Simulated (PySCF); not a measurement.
## Electronic structure of C$_{4}$H$_{15}$NSi$_{2}$ (SMILES CC(C)(C)[SiH2][SiH2]N) in real space

```json
{"atom": "C", "x (Å)": "-1.0687", "y (Å)": "-0.5061", "z (Å)": "-1.1427"}
{"atom": "C", "x (Å)": "-0.8400", "y (Å)": "0.2149", "z (Å)": "0.1884"}
{"atom": "C", "x (Å)": "-1.0129", "y (Å)": "-0.7660", "z (Å)": "1.3517"}
{"atom": "C", "x (Å)": "-1.8330", "y (Å)": "1.3716", "z (Å)": "0.3308"}
{"atom": "Si", "x (Å)": "0.9398", "y (Å)": "0.9174", "z (Å)": "0.2306"}
{"atom": "Si", "x (Å)": "2.5703", "y (Å)": "-0.7716", "z (Å)": "0.1768"}
{"atom": "N", "x (Å)": "4.1010", "y (Å)": "-0.0218", "z (Å)": "-0.1720"}
{"atom": "H", "x (Å)": "-0.9358", "y (Å)": "0.1705", "z (Å)": "-2.0023"}
{"atom": "H", "x (Å)": "-0.3812", "y (Å)": "-1.3559", "z (Å)": "-1.2751"}
{"atom": "H", "x (Å)": "-2.0987", "y (Å)": "-0.9024", "z (Å)": "-1.1908"}
{"atom": "H", "x (Å)": "-0.3254", "y (Å)": "-1.6245", "z (Å)": "1.2735"}
{"atom": "H", "x (Å)": "-0.8361", "y (Å)": "-0.2830", "z (Å)": "2.3263"}
{"atom": "H", "x (Å)": "-2.0409", "y (Å)": "-1.1701", "z (Å)": "1.3642"}
{"atom": "H", "x (Å)": "-2.8703", "y (Å)": "0.9915", "z (Å)": "0.3074"}
{"atom": "H", "x (Å)": "-1.7306", "y (Å)": "2.1027", "z (Å)": "-0.4869"}
{"atom": "H", "x (Å)": "-1.6995", "y (Å)": "1.9106", "z (Å)": "1.2824"}
{"atom": "H", "x (Å)": "1.1263", "y (Å)": "1.7360", "z (Å)": "1.4734"}
{"atom": "H", "x (Å)": "1.1450", "y (Å)": "1.8310", "z (Å)": "-0.9440"}
{"atom": "H", "x (Å)": "2.6892", "y (Å)": "-1.4409", "z (Å)": "1.5110"}
{"atom": "H", "x (Å)": "2.1366", "y (Å)": "-1.8540", "z (Å)": "-0.7803"}
{"atom": "H", "x (Å)": "4.9458", "y (Å)": "-0.5810", "z (Å)": "-0.1139"}
{"atom": "H", "x (Å)": "4.1567", "y (Å)": "0.6130", "z (Å)": "-0.9612"}
```

Geometry: PBE0-D3(BJ)/def2-SVP.

Method: PySCF, PBE0/pcSseg-1, SCF density, gas phase, non-relativistic.

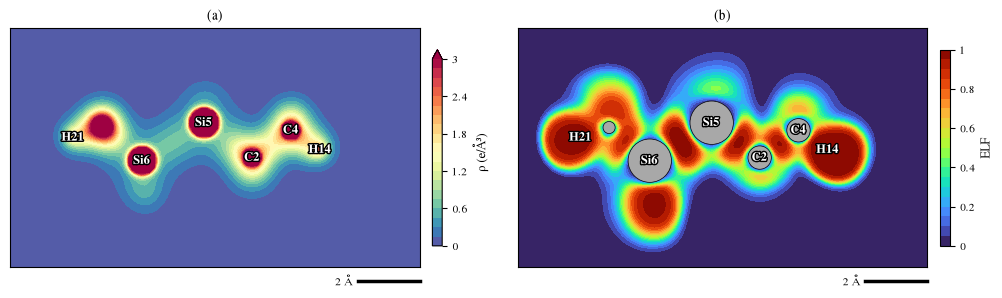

Figure 1. (a) total electron density; (b) ELF on the plane of atoms C2, C4 and H14. Grey discs cover the atomic cores in the ELF map.

Q: What does the map show?

A: Atoms in the plane: C, Si and H.
C–C (1.53 Å): ρ is about 1.6 e/Å³ halfway; the ELF peaks at about 0.95 between the atoms: a shared electron pair.
C–Si (1.91 Å): ρ at the midpoint is about 0.91 e/Å³; the ELF peaks at about 0.95 between the atoms (localised, covalent bonding).
Si–Si (2.35 Å): the density is about 0.65 e/Å³ at the midpoint; the ELF peaks at about 1 between the atoms: a covalent bond.
C–H (1.11 Å): ρ is about 1.9 e/Å³ halfway; the ELF climbs to about 1 towards the hydrogen, as it does in any bond to H (a covalent bond by its length).
The ELF also peaks beside N7, away from the bonds: lone-pair regions.

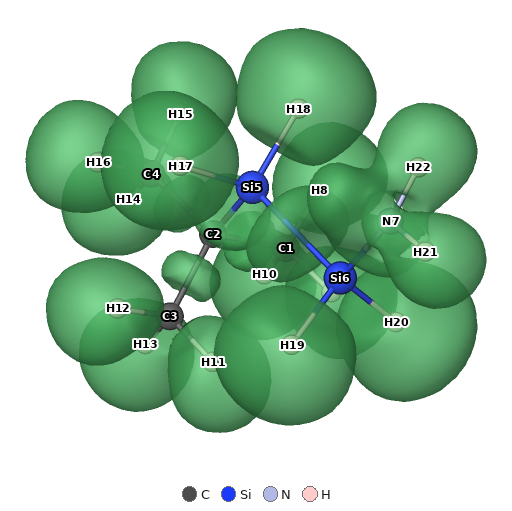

Figure 2. Isosurface of the electron localisation function at 0.75 (green), seen at an oblique angle. Core shells and regions of very low density are left out.

Q: Where are the electrons localised?

A: At this value the surface marks out three regions between bonded C–C atoms (shared pairs), one region between bonded C–Si atoms (shared pairs), one region between bonded Si–Si atoms (shared pairs), 13 regions around hydrogen nuclei and one joined region spread over several atoms (H, N), in which their bonds and any lone pairs are merged.


 Si–N (1.74 Å): the ELF peaks at about 0.90 between the atoms: a shared but strongly polarised pair.

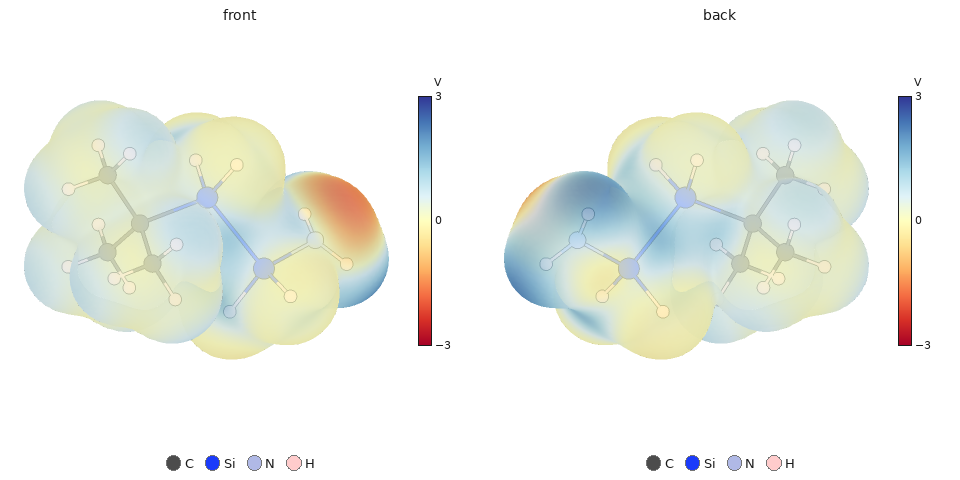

Figure 3. The electrostatic potential painted on the density surface at 0.004 e/bohr³, seen from the front and from behind; red is negative and blue positive.

Q: Which sites attract a positive test charge, and which a negative one?

A: A positive charge is drawn to the negative regions and a negative charge to the positive ones. The most negative region (about −1.7 V, or −39 kcal/mol for a unit charge) lies over N7, the most positive (about +2.1 V, or +48 kcal/mol for a unit charge) over H21 and H22. N7 is a likely acceptor of a hydrogen bond.

Q: What dipole moment does the calculation give?

A: Its dipole moment is 0.95 D.

Cost: the PBE0/pcSseg-1 NMR shielding run behind this (22 atoms in its input) needed 76 s on one thread of Arm Neoverse N1, with a peak memory of 0.92 GiB. The host was shared with other jobs.
